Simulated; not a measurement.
# Simulated STM of Fe monolayer on Mo(110), started antiferromagnetic

Aim: Tersoff-Hamann images and vacuum spectra of Fe monolayer on Mo(110), started antiferromagnetic.

Program: an electronic-structure code. Level of theory: plane-wave DFT, PBE, built-in PAW, in the first sound run; inputs show where later runs differ. Results are calculated unless marked as measured.

In doubt: warnings of the run leave room for a lower electronic state, so energies may not be the lowest and differences between runs may mislead.

## 1. The structure

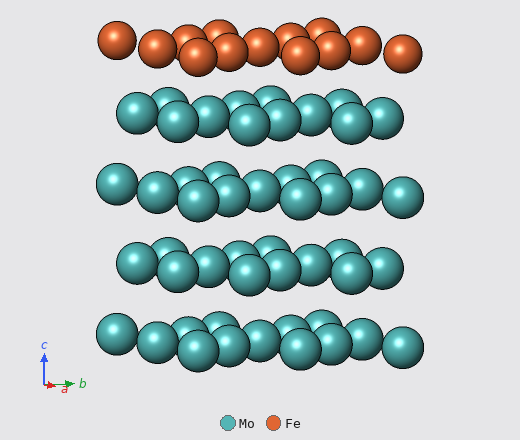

The cell as given, from the side, with the c axis up (molybdenum teal, iron orange). 2×2×1 cells are drawn. Some periodic images of atoms are drawn too.

The cell holds 10 atoms: 8 Mo and 2 Fe. Cell: a = 4.455 Å, b = 3.150 Å, c = 25.719 Å, α = 90.0°, β = 90.0°, γ = 90.0°. Vacuum lies along c.

## 2. Relaxing the slab

The structure is relaxed first, because levels and dipoles at a surface follow the positions of the outer atoms.

Input file input.yaml:

```yaml
crystal:
  lattice:
    - [4.4547727215, 0.0, 0.0]
    - [0.0, 3.15, 0.0]
    - [0.0, 0.0, 25.718626612]
  atoms:
    - { symbol: Mo, position: [0.0, 0.0, 0.330499763] }
    - { symbol: Mo, position: [0.5, 0.5, 0.330499763] }
    - { symbol: Mo, position: [0.0, 0.5, 0.4171057235] }
    - { symbol: Mo, position: [0.5, 0.0, 0.4171057235] }
    - { symbol: Mo, position: [0.0, 0.0, 0.503711684] }
    - { symbol: Mo, position: [0.5, 0.5, 0.503711684] }
    - { symbol: Mo, position: [0.0, 0.5, 0.5903176445] }
    - { symbol: Mo, position: [0.5, 0.0, 0.5903176445] }
    - { symbol: Fe, position: [0.0, 0.0, 0.669500237], spin: 3.0 }
    - { symbol: Fe, position: [0.5, 0.5, 0.669500237], spin: -3.0 }
magnetization:
  spin_polarized: true
kpoints:
  mp_grid: { grid: [6, 9, 1] }
hamiltonian:
  xc: pbe
scf:
  occupations: { method: fermi_dirac, width: 0.1 }
  convergence: { dr2_threshold: 1.0e-08 }
efield:
  axis: 3
  dipole_correction: true
  ramp_position: 0.97
  ramp_width: 0.06
relax:
  f_tol: 0.015
  max_steps: 90
  constraints: [{ sites: [0, 1, 2, 3] }]
output:
  write_potential: true
  write_density: true
  volumetric_format: npy
```

Launch:

```bash
dft run input.yaml --threads 4 --pin off --max-ram 12288MiB --backend cpu --events-out ev --progress --plain --runs-dir out
```

Numbers of over 12 decimals in the logs are rounded to 6 here.

The program printed:

```text
Engine: dft, aarch64-unknown-linux-gnu
Pseudopotentials: kind: paw
Pseudopotential: Mo, paw, valence charge 14, recommended cutoff 420 eV (normal), Mo.paw
Pseudopotential: Fe, paw, valence charge 16, recommended cutoff 420 eV (normal), Fe.paw
Functional definition: PBE
  parameter kappa = 0.804
  parameter beta = 0.066725
  exchange = pbe_x(kappa = kappa, mu = beta*pi^2/3)
  correlation = pbe_c(beta = beta)
Crystal: 10 atoms, lattice volume = 360.898 Å³
Basis set: ecut = 420 eV, 7065 PW (Γ), exchange–correlation on 60×48×360 points (8 copies of the dense FFT grid, shifted against one another)
Bands: 90, of which v1, the nominal top of the filled ones, is band 72 counted from 1 (71 counted from 0)
Symmetry: 4 space group operations
k-points: 20 of 54
Non-local potential: Mo, projectors of the file, l = 0: 3, l = 1: 2, l = 2: 2, l = 3: 1
Non-local potential: Fe, projectors of the file, l = 0: 3, l = 1: 2, l = 2: 3, l = 3: 1
PAW form: soft (Blöchl's): semilocal exchange-correlation on the pseudo side does not see the compensation charge
PAW one-centre angular grid: Mo, 590 points (default); XC on 64 Gauss nodes
PAW one-centre angular grid: Fe, 590 points (default); XC on 64 Gauss nodes
Initial density: superposition of atomic densities (neutral atoms: chi_scale 0, normalization atom)
Starting moments: Σ|m| = 6 μB on 2 of 10 sites
Initial wavefunctions: pseudopotential atomic-orbital guess
Functional: x = pbe(κ = 0.804, μ = 0.219515), c = pbe(β = 0.066725)
SCF iter   1: F=—  HF=-48609.266172 eV  |F-HF|=—  |Δ(HF+E_count)|=         —  Δρ=3.28e-2 (↑3.28e-2 ↓3.28e-2)  dr2=5.20e1  dr2_m=1.09e-1  M=0.000 μB ∫|m|=6.237 μB  β_m=0.30  ethr=3.10e-3  p=-0.000 e·Å  D=-1.11e-7 V/Å  ΔV_dip=0.00 eV  dr2_dipole=9.70e0  V_vac-E_F(+/−)=6.36/6.36 eV  ⟨swp⟩=8.3  Hψ=15889  notcnv=0
Mixer restart at iter 1: flushing history
efield: sawtooth ramp at fractional position 0.9700 (set: `efield.ramp_position`, or a place that a band, a saddle search or an elastic batch's reference lends), width 0.0600; the density the first Hamiltonian is built on has a dipole p = -0.000 e·Å; the dipole correction subtracts the counter field D = -1.11e-7 V/Å, which shifts the + side's vacuum level by +0.00 eV against the − side's; the planar-averaged density in the ramp window peaks in size at 1.1e-5 e/Å³
preconditioner: auto → LDOS  [metal: Δε(μ)=0.013 eV  Ē_g=4.452 eV  σ=0.100 eV  W_gap=0.03  n_scr=70 (ndim 8)  ℏωp=15.6 eV  f_vac=0.512  D(μ)=11.51/eV (n_scr^D=70)]
spin=Collinear: LDOS preconditioning applied to the charge; magnetization (m = ρ↑ − ρ↓) channel mixes plain (no charge-response kernel on spin).
SCF iter   2: F=—  HF=-48604.974783 eV  |F-HF|=—  |Δ(HF+E_count)|=    4.29e0  Δρ=1.93e-2 (↑1.93e-2 ↓1.92e-2)  dr2=1.42e1  dr2_m=6.01e-2  M=0.001 μB ∫|m|=6.315 μB  β_m=0.47  ethr=3.10e-3  p=-0.001 e·Å  D=-4.04e-4 V/Å  ΔV_dip=0.01 eV  dr2_dipole=1.81e0  V_vac-E_F(+/−)=5.72/5.71 eV  ⟨swp⟩=3.0  Hψ=7907  notcnv=0
density mixer auto → msr1: a metal under ldos (density of states about μ 2.10 of a free-electron gas's, 70 screened modes)
SCF iter   3: F=—  HF=-48603.795111 eV  |F-HF|=—  |Δ(HF+E_count)|=    1.18e0  Δρ=6.35e-3 (↑6.35e-3 ↓6.34e-3)  dr2=8.31e-1  dr2_m=1.87e-2  M=0.003 μB ∫|m|=6.430 μB  β_m=0.63  ethr=3.10e-3  p=0.013 e·Å  D=6.41e-3 V/Å  ΔV_dip=-0.16 eV  dr2_dipole=3.67e-1  V_vac-E_F(+/−)=4.80/4.97 eV  ⟨swp⟩=4.5  Hψ=7955  notcnv=0
SCF iter   4: F=—  HF=-48603.876019 eV  |F-HF|=—  |Δ(HF+E_count)|=   8.09e-2  Δρ=3.09e-3 (↑3.07e-3 ↓3.09e-3)  dr2=9.08e-2  dr2_m=1.47e-2  M=0.001 μB ∫|m|=6.411 μB  β_m=0.73  ethr=5.77e-4  p=0.025 e·Å  D=1.25e-2 V/Å  ΔV_dip=-0.32 eV  dr2_dipole=1.42e-2  V_vac-E_F(+/−)=4.55/4.87 eV  ⟨swp⟩=2.1  Hψ=5247  notcnv=0
SCF iter   5: F=—  HF=-48603.923706 eV  |F-HF|=—  |Δ(HF+E_count)|=         —  Δρ=3.62e-3 (↑3.62e-3 ↓3.55e-3)  dr2=8.30e-2  dr2_m=4.09e-2  M=0.001 μB ∫|m|=6.241 μB  β_m=0.73  ethr=6.31e-5  p=0.034 e·Å  D=1.71e-2 V/Å  ΔV_dip=-0.44 eV  dr2_dipole=4.78e-2  V_vac-E_F(+/−)=4.36/4.80 eV  ⟨swp⟩=2.1  Hψ=5499  notcnv=0
SCF iter   6: F=—  HF=-48603.920313 eV  |F-HF|=—  |Δ(HF+E_count)|=   3.39e-3  Δρ=1.30e-3 (↑1.26e-3 ↓1.30e-3)  dr2=6.21e-3  dr2_m=4.06e-3  M=0.000 μB ∫|m|=6.251 μB  β_m=0.84  ethr=5.77e-5  p=0.029 e·Å  D=1.47e-2 V/Å  ΔV_dip=-0.38 eV  dr2_dipole=7.22e-6  V_vac-E_F(+/−)=4.35/4.73 eV  ⟨swp⟩=2.1  Hψ=4587  notcnv=0
SCF iter   7: F=—  HF=-48603.923180 eV  |F-HF|=—  |Δ(HF+E_count)|=   2.87e-3  Δρ=1.06e-3 (↑1.06e-3 ↓1.03e-3)  dr2=1.24e-2  dr2_m=1.78e-3  M=0.000 μB ∫|m|=6.240 μB  β_m=0.84  ethr=4.31e-6  p=0.032 e·Å  D=1.61e-2 V/Å  ΔV_dip=-0.41 eV  dr2_dipole=3.37e-3  V_vac-E_F(+/−)=4.30/4.72 eV  ⟨swp⟩=3.0  Hψ=8016  notcnv=0
SCF iter   8: F=—  HF=-48603.920963 eV  |F-HF|=—  |Δ(HF+E_count)|=   2.22e-3  Δρ=2.76e-4 (↑2.76e-4 ↓2.74e-4)  dr2=7.41e-4  dr2_m=5.37e-5  M=0.000 μB ∫|m|=6.246 μB  β_m=0.73  ethr=4.31e-6  p=0.030 e·Å  D=1.49e-2 V/Å  ΔV_dip=-0.38 eV  dr2_dipole=1.06e-5  V_vac-E_F(+/−)=4.31/4.69 eV  ⟨swp⟩=2.0  Hψ=6982  notcnv=0
SCF iter   9: F=—  HF=-48603.920882 eV  |F-HF|=—  |Δ(HF+E_count)|=   8.16e-5  Δρ=1.07e-4 (↑1.07e-4 ↓1.04e-4)  dr2=4.15e-5  dr2_m=2.16e-5  M=0.000 μB ∫|m|=6.248 μB  β_m=0.84  ethr=5.15e-7  p=0.030 e·Å  D=1.49e-2 V/Å  ΔV_dip=-0.38 eV  dr2_dipole=9.82e-8  V_vac-E_F(+/−)=4.31/4.69 eV  ⟨swp⟩=2.9  Hψ=6662  notcnv=0
SCF iter  10: F=—  HF=-48603.920923 eV  |F-HF|=—  |Δ(HF+E_count)|=   4.12e-5  Δρ=5.40e-5 (↑5.31e-5 ↓5.40e-5)  dr2=3.58e-5  dr2_m=3.84e-6  M=0.000 μB ∫|m|=6.253 μB  β_m=0.72  ethr=2.88e-8  p=0.029 e·Å  D=1.47e-2 V/Å  ΔV_dip=-0.38 eV  dr2_dipole=3.56e-7  V_vac-E_F(+/−)=4.31/4.68 eV  ⟨swp⟩=3.0  Hψ=7891  notcnv=0
SCF iter  11: F=—  HF=-48603.920918 eV  |F-HF|=—  |Δ(HF+E_count)|=   4.89e-6  Δρ=2.33e-5 (↑2.33e-5 ↓2.33e-5)  dr2=2.42e-6  dr2_m=1.14e-6  M=0.000 μB ∫|m|=6.254 μB  β_m=0.81  ethr=2.49e-8  p=0.029 e·Å  D=1.47e-2 V/Å  ΔV_dip=-0.38 eV  dr2_dipole=4.19e-10  V_vac-E_F(+/−)=4.31/4.68 eV  ⟨swp⟩=2.1  Hψ=5784  notcnv=0
SCF iter  12: F=—  HF=-48603.920919 eV  |F-HF|=—  |Δ(HF+E_count)|=   9.02e-7  Δρ=9.77e-6 (↑9.77e-6 ↓9.06e-6)  dr2=1.06e-6  dr2_m=1.85e-7  M=-0.000 μB ∫|m|=6.257 μB  β_m=0.76  ethr=1.68e-9  p=0.029 e·Å  D=1.47e-2 V/Å  ΔV_dip=-0.38 eV  dr2_dipole=2.86e-7  V_vac-E_F(+/−)=4.31/4.68 eV  ⟨swp⟩=3.0  Hψ=7941  notcnv=0
SCF iter  13: F=—  HF=-48603.920919 eV  |F-HF|=—  |Δ(HF+E_count)|=   2.41e-7  Δρ=5.61e-6 (↑5.07e-6 ↓5.61e-6)  dr2=1.07e-7  dr2_m=8.63e-8  M=0.000 μB ∫|m|=6.258 μB  β_m=0.88  ethr=7.38e-10  p=0.029 e·Å  D=1.46e-2 V/Å  ΔV_dip=-0.38 eV  dr2_dipole=6.00e-8  V_vac-E_F(+/−)=4.31/4.68 eV  ⟨swp⟩=2.5  Hψ=6606  notcnv=0
[...]
SCF iter   5: F=—  HF=-48604.002958 eV  |F-HF|=—  |Δ(HF+E_count)|=   1.55e-5  Δρ=3.28e-5 (↑3.27e-5 ↓3.28e-5)  dr2=1.69e-5  dr2_m=2.54e-6  M=0.000 μB ∫|m|=5.893 μB  β_m=0.74  ethr=6.94e-9  p=0.032 e·Å  D=1.59e-2 V/Å  ΔV_dip=-0.41 eV  dr2_dipole=6.58e-6  V_vac-E_F(+/−)=4.26/4.67 eV  ⟨swp⟩=3.0  Hψ=7828  notcnv=0
SCF iter   6: F=—  HF=-48604.002957 eV  |F-HF|=—  |Δ(HF+E_count)|=   5.27e-7  Δρ=1.09e-5 (↑1.09e-5 ↓1.05e-5)  dr2=9.79e-7  dr2_m=1.20e-7  M=0.000 μB ∫|m|=5.892 μB  β_m=0.62  ethr=6.94e-9  p=0.032 e·Å  D=1.59e-2 V/Å  ΔV_dip=-0.41 eV  dr2_dipole=5.63e-9  V_vac-E_F(+/−)=4.26/4.67 eV  ⟨swp⟩=2.0  Hψ=6703  notcnv=0
SCF iter   7: F=—  HF=-48604.002957 eV  |F-HF|=—  |Δ(HF+E_count)|=   1.68e-7  Δρ=2.62e-6 (↑2.62e-6 ↓2.51e-6)  dr2=2.40e-7  dr2_m=1.40e-8  M=0.000 μB ∫|m|=5.893 μB  β_m=0.74  ethr=6.80e-10  p=0.032 e·Å  D=1.59e-2 V/Å  ΔV_dip=-0.41 eV  dr2_dipole=1.21e-7  V_vac-E_F(+/−)=4.26/4.67 eV  ⟨swp⟩=3.1  Hψ=7585  notcnv=0
SCF iter   8: F=—  HF=-48604.002957 eV  |F-HF|=—  |Δ(HF+E_count)|=   1.21e-7  Δρ=1.42e-6 (↑1.26e-6 ↓1.42e-6)  dr2=3.04e-8  dr2_m=4.02e-9  M=-0.000 μB ∫|m|=5.892 μB  β_m=0.69  ethr=1.67e-10  p=0.032 e·Å  D=1.60e-2 V/Å  ΔV_dip=-0.41 eV  dr2_dipole=8.07e-9  V_vac-E_F(+/−)=4.26/4.67 eV  ⟨swp⟩=2.5  Hψ=5356  notcnv=0
SCF iter   9: F=—  HF=-48604.002957 eV  |F-HF|=—  |Δ(HF+E_count)|=   1.28e-8  Δρ=7.22e-7 (↑7.22e-7 ↓6.37e-7)  dr2=6.84e-9  dr2_m=9.55e-10  M=-0.000 μB ∫|m|=5.892 μB  β_m=0.60  ethr=2.11e-11  p=0.032 e·Å  D=1.60e-2 V/Å  ΔV_dip=-0.41 eV  dr2_dipole=1.59e-9  V_vac-E_F(+/−)=4.26/4.67 eV  ⟨swp⟩=2.9  Hψ=6804  notcnv=0
SCF iter  10: F=—  HF=-48604.002957 eV  |F-HF|=—  |Δ(HF+E_count)|=   1.91e-9  Δρ=7.88e-7 (↑7.88e-7 ↓4.97e-7)  dr2=2.29e-8  dr2_m=2.43e-10  M=0.000 μB ∫|m|=5.892 μB  β_m=0.45  ethr=4.75e-12  p=0.032 e·Å  D=1.60e-2 V/Å  ΔV_dip=-0.41 eV  dr2_dipole=8.86e-9  V_vac-E_F(+/−)=4.26/4.67 eV  ⟨swp⟩=2.2  Hψ=4963  notcnv=0
SCF iter  11: F=-48604.002957 eV  HF=-48604.002957 eV  |F-HF|=4.37e-9  |Δ(HF+E_count)|=  4.73e-10  Δρ=4.40e-7 (↑4.40e-7 ↓2.30e-7)  dr2=3.73e-9  dr2_m=1.48e-10  M=-0.000 μB ∫|m|=5.892 μB  ethr=4.75e-12  p=0.032 e·Å  D=1.60e-2 V/Å  ΔV_dip=-0.41 eV  dr2_dipole=1.53e-9  V_vac-E_F(+/−)=4.26/4.67 eV  ⟨swp⟩=6.7  Hψ=19936  notcnv=0
SCF 4 converged in 11 iterations: F = -48604.002957 eV  dr2 = 3.73e-9
relax step   4: F+E_penalty+E_count = -48604.00295726 eV  Δ(F+E_penalty+E_count) = -9.043e-4 eV  max|allowed force component| = 3.009e-3 eV/Å  Δτ_max = 0.0179 Å  (11 SCF iters, accepted)
NSCF: frozen V_eff on 20 k-points
the band table was solved once a step of the walk had ended and its energy, with any forces and stress, was formed, with the checks that follow a solve (15097 applications of the Hamiltonian). They found nothing against the state; the energy, forces and stress were not computed again (output.eigenvalues in the input reference)
WARN: The output density's exchange-correlation potential varies sharply where the density is thin. Do not read a vacuum level from v_tot or v_xc, or from such a field of the output density. On a cell that repeats whose density bears no net charge and no dipole along the vacuum's axis use v_es (v_loc + v_h of the components); under efield.dipole_correction with no amplitude use v_es + v_field, which holds any externa [...]
WARN: an SCF from ferromagnetic starting moments (0.00, 0.00, 0.00, 0.00, 0.00, 0.00, 0.00, 0.00, -3.00, -3.00 Bohr magnetons, atom by atom) was not made, by what the run has read of turns of its moments that order reads lower: the deck asks for what bars it, or types moments that do (magnetization.spin_polarized, in the input reference, names some of the keys), or the run goes by scf.lower_state_search: light, the default, which as a rule tries one only behind a close that has lost an order of both signs, or on which an open d or half-filled 4f shell of a PAW file has lost a moment that was set nearer to Hund's than to what is left; [rest of the remark cut]
SCF converged after 11 iterations
Magnetization: -0.0000 μB (72.0000 up, 72.0000 down)
Absolute magnetization: 5.8965 μB (∫|ρ↑−ρ↓|, with the PAW one-centre terms)
Spin contamination: 2.4363 ħ² per cell (⟨S²⟩ above its minimum at these occupations)
Per-site moments (μB) at R_I (Å): [(0.080936, 1.125292), (-0.080936, 1.125292), (-0.029644, 1.125292), (0.029644, 1.125292), (0.036289, 1.125292), (-0.036289, 1.125292), (-0.129710, 1.021860), (0.129711, 1.021860), (2.377554, 1.021860), (-2.377560, 1.021860)]
Free energy (F): -48604.002957 eV
Harris-Foulkes:  -48604.002957 eV  (|F-HF|=4.37e-9)
Internal energy: -48603.663710 eV  (E = F + TS)
E sigma→0 (E₀):  -48603.833334 eV
Entropy (-TS):   -0.339247 eV (-33.925 meV/atom)
Fermi energy:    5.943843 eV
Dipole field:    D = 0.015995 V/Å  (p = 0.031901 e·Å, saw-weighted, corrected)
Work function:   Φ+ = 4.2609 eV   Φ− = 4.6723 eV
Levels:          The Fermi level and band energies are counted from a zero that moves with the ramp; work functions are not
--- Per-component energies (eV) ---
  E_band       = -2952.185451
  E_kinetic    = 4215.028996
  E_local      = -202692.437763  (includes V_loc(G=0)·N_el)
  E_nonlocal   = 1589.005977
  E_hartree    = 98909.421158
  E_xc         = -1695.193668
  E_vxc        = -2124.030293  (∫ρ·V_xc dr)
  E_paw        = -28347.792684  (= ΣΔE_a)
  E_vpaw       = -1758.212568  (= ΣTr[D̂ρ^β])
  E_aug_tail   = 0.002077  (compensation charges beyond the density's cutoff)
  E_efield     = 0.000255  (sawtooth field / dipole correction)
  E_vefield    = -0.385828  (∫n·V_field dr)
  E_ewald      = 79418.301941
  E_smearing   = -0.339247  (= −TS)
  E_closure    = 0.000000  (closes the sum)
  Σ components = -48604.002957   (vs F -48604.002957, Δ=0.00e0)
--- Forces (eV/Å), atoms counted from 1 ---
  atom   1  Mo     0.00000000     0.00000000     0.54299995
  atom   2  Mo     0.00000000     0.00000000     0.54299991
  atom   3  Mo     0.00000000    -0.00000000    -0.54708206
  atom   4  Mo     0.00000000    -0.00000000    -0.54708159
  atom   5  Mo     0.00000000     0.00000000     0.00300900
  atom   6  Mo     0.00000000     0.00000000     0.00300692
  atom   7  Mo     0.00000000     0.00000000     0.00013481
  atom   8  Mo     0.00000000     0.00000000     0.00012417
  atom   9  Fe     0.00000000     0.00000000     0.00092871
  atom  10  Fe     0.00000000     0.00000000     0.00092915
  max |Σ_I F_I| component: 3.10e-5 eV/Å
--- Band table (eV; the first three rows and the last of 40) ---
  k-point 0 ↑: bands = [... 68 lower, 5.6823, 5.7497, 6.2228, 6.4901, 6.6982, 6.7372, 6.7866, 6.9227, ... 14 higher]
  k-point 1 ↑: bands = [... 68 lower, 5.6336, 5.6582, 6.0856, 6.2773, 6.4605, 6.5550, 6.7136, 7.0042, ... 14 higher]
  k-point 2 ↑: bands = [... 68 lower, 5.2617, 5.4945, 5.6934, 6.0429, 6.1123, 6.4580, 6.4698, 6.8178, ... 14 higher]
  k-point 19 ↓: bands = [... 68 lower, 6.1036, 6.1060, 6.3875, 6.5590, 7.1236, 7.1517, 7.3209, 7.3555, ... 14 higher]
--- Relaxed structure (4 steps of the walk, 4 accepted, 0 SCFs on fresh bases) ---
  F+E_penalty+E_count = -48604.00295726 eV   max|allowed force component| = 3.009e-3 eV/Å
  atoms:
    - { symbol: Mo, position: [0.0, 0.0, 0.330499763] }
    - { symbol: Mo, position: [0.5, 0.500000, 0.330499763] }
    - { symbol: Mo, position: [0.0, 0.500000, 0.4171057235] }
    - { symbol: Mo, position: [0.5, 0.0, 0.4171057235] }
    - { symbol: Mo, position: [0.0, 1.9215980206646086e-19, 0.504136] }
    - { symbol: Mo, position: [0.5, 0.500000, 0.504136] }
    - { symbol: Mo, position: [0.0, 0.500000, 0.591855] }
    - { symbol: Mo, position: [0.5, 6.969594202607145e-19, 0.591855] }
    - { symbol: Fe, position: [0.0, -1.4949472971954128e-18, 0.666202] }
    - { symbol: Fe, position: [0.5, 0.500000, 0.666202] }
```

Wall time 4 min (4 threads of Arm Neoverse V1, shared host); peak memory 1.6 GiB; 16 min of CPU time.

Relaxation path:

```tsv
step	energy less that of the first step (eV)	largest force component (eV/Å)
1	0.0000	0.6931
2	-0.0744	0.1362
3	-0.0811	0.0363
4	-0.0820	0.0030
```

Forces are held to the 4 operations that the run works with; a distortion that breaks them can't arise in this run.

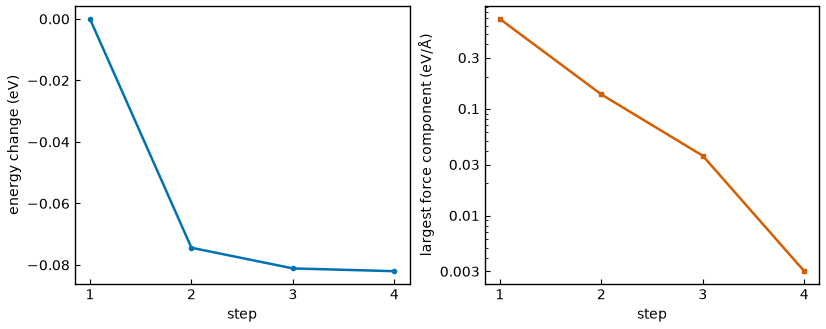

Energy and largest force along the relaxation.

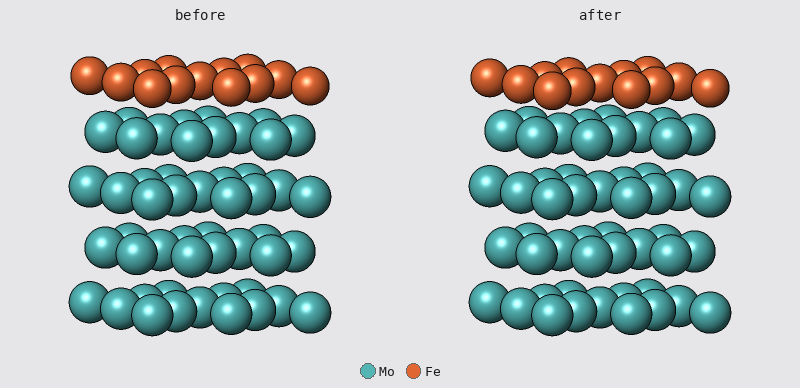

Before and after, at one scale.

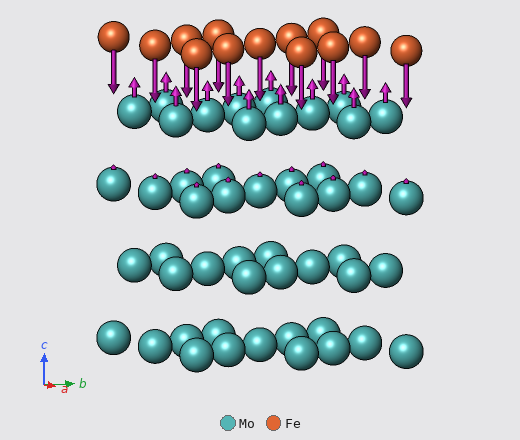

Displacements in the relaxation, exaggerated; the longest in the cell stands for 0.08 Å. 2×2×1 cells are drawn. Some periodic images of atoms are drawn too.

The atoms that moved most (Å):

```tsv
atom	dx	dy	dz	length
Fe9	0.000	0.000	-0.085	0.085
Fe10	0.000	0.000	-0.085	0.085
Mo8	0.000	0.000	0.040	0.040
Mo7	0.000	0.000	0.040	0.040
Mo6	0.000	0.000	0.011	0.011
Mo5	0.000	0.000	0.011	0.011
```

Numbers from this step:

| Quantity | Value |
| --- | --- |
| energy at zero smearing | -48603.8333 eV |
| work function, upper face | 4.261 eV |
| work function, lower face | 4.672 eV |
| dipole along the normal | 0.03190 e·Å |
| step between the vacuum levels | -0.4114 eV |

Site moment by atom:

```tsv
atom	site moment (μB)
Mo1	0.08
Mo2	-0.08
Mo3	-0.03
Mo4	0.03
Mo5	0.04
Mo6	-0.04
Mo7	-0.13
Mo8	0.13
Fe9	2.38
Fe10	-2.38
```

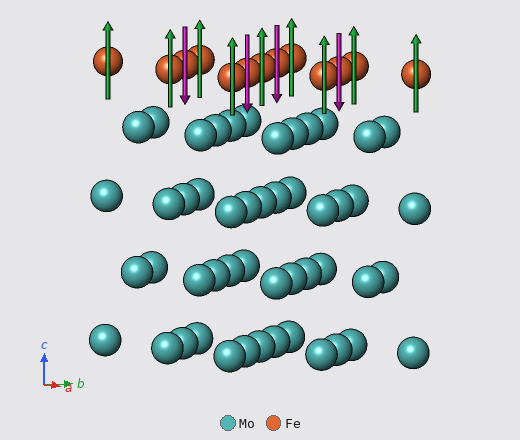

Site moment as arrows, the longest 2.38 μB. Up and down stand for the sign. Arrows give size and sign along the axis of quantisation, drawn up and down the page. The two directions have two colours. 2×2×1 cells are drawn. Some periodic images of atoms are drawn too.

The relaxation took 4 steps and lowered the energy by 0.082 eV; the largest force on the free atoms ends at 0.0030 eV/Å.

The work function of the upper face is 4.26 eV.

(Continued in part 2 of 4.)

[Logs are printed without paths, hosts, clocks, repeated set-up lines and the standing remarks that a program may print on its own settings, such as how far it seeks lower states.]

[Hosts, paths, dates, database ids (printed as entryN), source tags and the programs' standing remarks are cut or masked in the printed files.]
